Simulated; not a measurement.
The system is Ta(110).

The structure is that after relaxation.

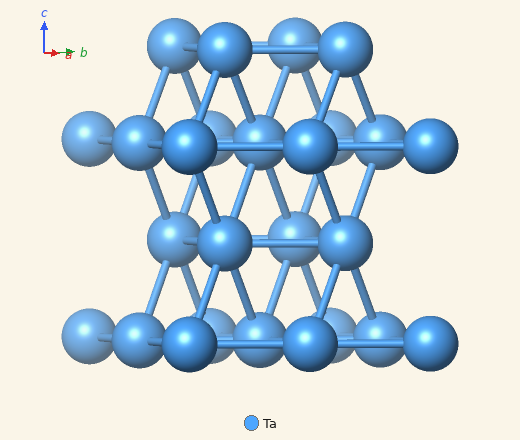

The structure (tantalum blue). 2×2×1 cells are drawn. Some periodic images of atoms are drawn too.

The cell holds 4 atoms: 4 Ta. Cell: a = 2.867 Å, b = 2.867 Å, c = 25.022 Å, α = 90.0°, β = 90.0°, γ = 70.5°. Vacuum lies along c.

```xyz
4
Lattice="2.3405 -1.6550 0.0000 2.3405 1.6550 0.0000 0.0000 0.0000 25.0216" Properties=species:S:1:pos:R:3
Ta    0.0000    0.0000    9.0000
Ta    2.3405    0.0000   11.3405
Ta    0.0000    0.0000   13.6838
Ta    2.3405    0.0000   15.9331
```

Level of theory: plane-wave DFT, PBE, built-in PAW (set soft_1); PAW set soft_1. Run with cutoff 420 eV, 12×12×1 k-mesh, smearing width 0.1 eV, metal Ta, face 110, adsorbate C, site hollow, 4 layers, coverage 0, PAW set soft 1. Values taken over the cell's volume include its vacuum.

Running mean over 2.341 Å of the planar mean; the ramp of the sawtooth is left out.

Question: Give the electron's electrostatic potential energy less the Fermi level against z at this level of theory.

In the vacuum the potential turns flat, and its height over the Fermi level, 4.81 eV, is the work function of the face beside that plateau.

Electron's electrostatic potential energy less the Fermi level against z:

| z (Å) | electron's electrostatic potential energy less the Fermi level (eV) |
| --- | --- |
| 4 | 4.81 |
| 5 | 4.80 |
| 6 | 4.62 |
| 7 | 2.97 |
| 8 | -4.90 |
| 9 | -9.71 |
| 10 | -9.65 |
| 11 | -9.59 |
| 12 | -9.57 |
| 13 | -9.57 |
| 14 | -9.87 |
| 15 | -10.4 |
| 16 | -9.74 |
| 17 | -4.30 |
| 18 | 3.18 |
| 19 | 4.60 |
| 20 | 4.75 |
| 21 | 4.76 |

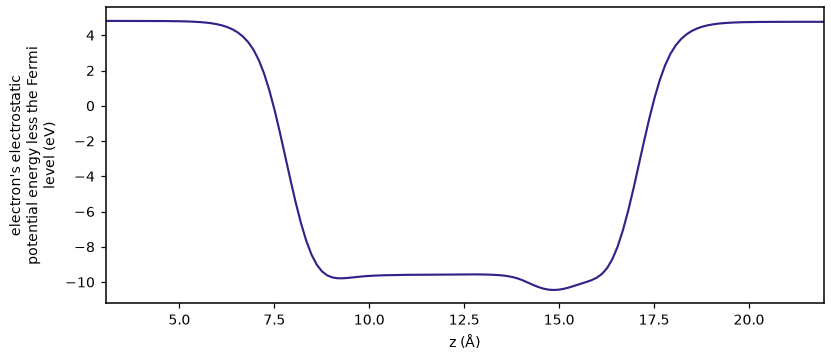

Electron's electrostatic potential energy less the Fermi level, plotted against z.

Measured cost of this study's runs, whether or not they are used above (PBE, cutoff 420 eV), all on 4 threads of Arm Neoverse V1, shared host:

| run | formula | atoms | k-mesh | wall time |
| --- | --- | --- | --- | --- |
| relaxation of atoms | Ta | 4 | 12×12×1 | 21 s |
| relaxation of atoms | Ta36C | 37 | 4×4×1 | 39 min |
| relaxation of atoms and DOS | Ta16C | 17 | 6×6×1 | 12 min |
| relaxation of atoms and DOS | Ta8C | 18 | 6×6×1 | 16 min |
| relaxation of atoms | Ta4C | 5 | 12×12×1 | 60 s |

[Logs are printed without paths, hosts, clocks, repeated set-up lines and the standing remarks that a program may print on its own settings, such as how far it seeks lower states.]

[Hosts, paths, dates, database ids (printed as entryN), source tags and the programs' standing remarks are cut or masked in the printed files.]

[Maps of the electrostatic potential energy from the program leave out the sawtooth potential of an applied field or a dipole correction, so their vacuum need not be flat; planar profiles and work functions include it.]
